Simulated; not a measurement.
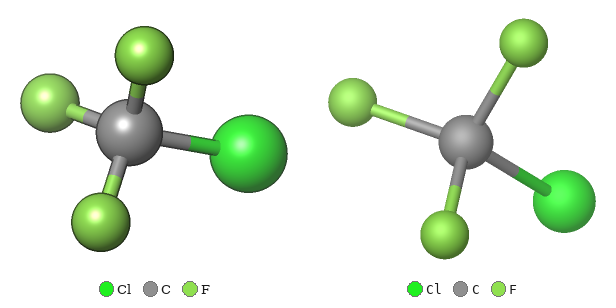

Two views of one molecule.

The computed structure is the end point of a PBE0-D4/def2-TZVP optimisation.

Count the atoms of each element.

CClF3, 5 atoms: 1 carbon, 1 chlorine and 3 fluorine.

Which point group does it belong to?

C3v.

Count the bonded pairs by element.

3 C–F, 1 C–Cl. Sticks follow a distance rule.

How many atoms are distinct by symmetry?

3: 1 Cl, 1 C, 3 F.

The parts below concern this one geometry. Atoms keep their numbers from picture to picture.

Shape

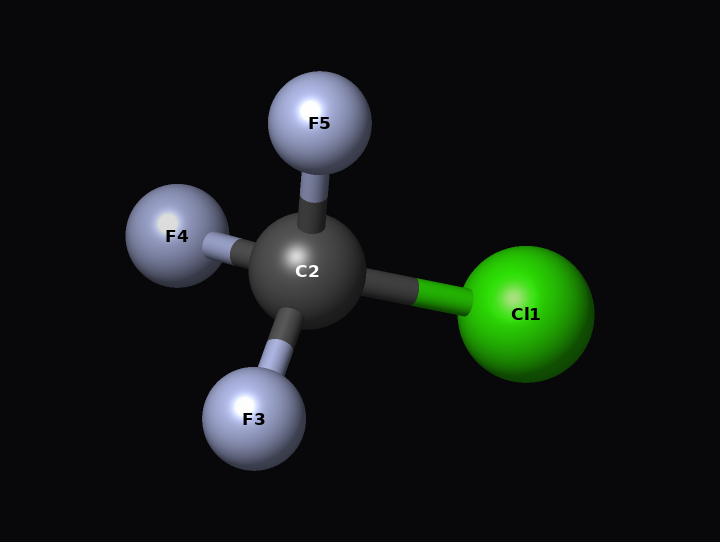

The atoms are numbered.

List the bonds and their lengths.

```tsv
bond	length (Å)
Cl1–C2	1.755
C2–F3	1.322
C2–F4	1.322
C2–F5	1.322
```

Charges

The questions are on Mulliken charges. Properties computed with RKS PBE0-D4/def2-TZVP.

List the Mulliken charges.

```csv
atom,value (e)
Cl1,−0.05
C2,0.42
F3,−0.12
F4,−0.12
F5,−0.12
```

Thermal motion

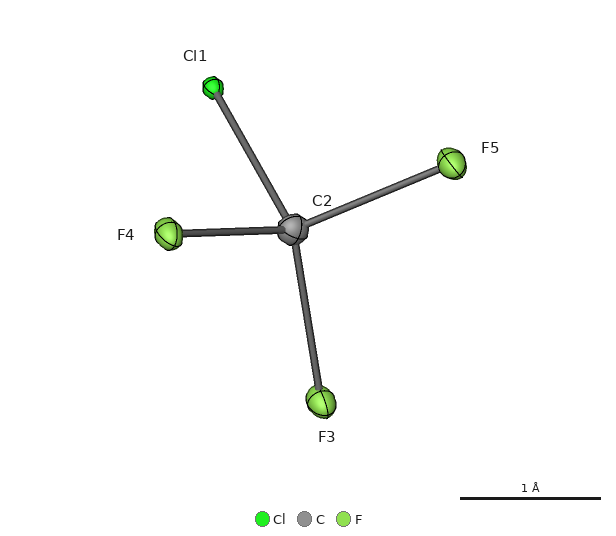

Displacement ellipsoids at the 50 % level, enlarged 2 times, from the internal vibrations of the free molecule (harmonic, no overall translation or rotation; no half-axis is drawn under 0.075 Å). Vibrations computed with RKS PBE0-D4/def2-TZVP. Temperature: 400 K.

Give the displacement parameters, one line for each set of equivalent atoms.

```json
{"atom": "Cl1", "U_eq (Å²)": "0.00061", "rms amplitudes (Å)": "0.022, 0.022, 0.030"}
{"atom": "C2", "U_eq (Å²)": "0.0014", "rms amplitudes (Å)": "0.036, 0.037, 0.037"}
{"atom": "F3, F4, F5", "U_eq (Å²)": "0.0015", "rms amplitudes (Å)": "0.032, 0.033, 0.049"}
```

Electronic properties

Level of theory: RKS PBE0-D4/def2-TZVP.

Predict the main results.

- dipole moment: 0.35 D
- harmonic zero-point energy: 40.0 kJ/mol

Mulliken values depend strongly on the basis set and can even reverse the polarity of a bond.

Wall time of the runs with 5 atoms in the input: PBE0-D4/def2-TZVP relaxation, 14 s; PBE0-D4/def2-TZVP vibrational analysis, 47 s. They ran on one NVIDIA H100 GPU, with 4 threads of AMD EPYC 7R13. Launch command: `dft run in.yaml --threads 4 --pin off --events-out ev --progress --plain --max-ram 66560MiB --backend cuda --devices 0, --max-vram 37GiB`. Each time covers all that its run computed. The hosts and some GPUs were shared, so the times are rough. The program was a development build.
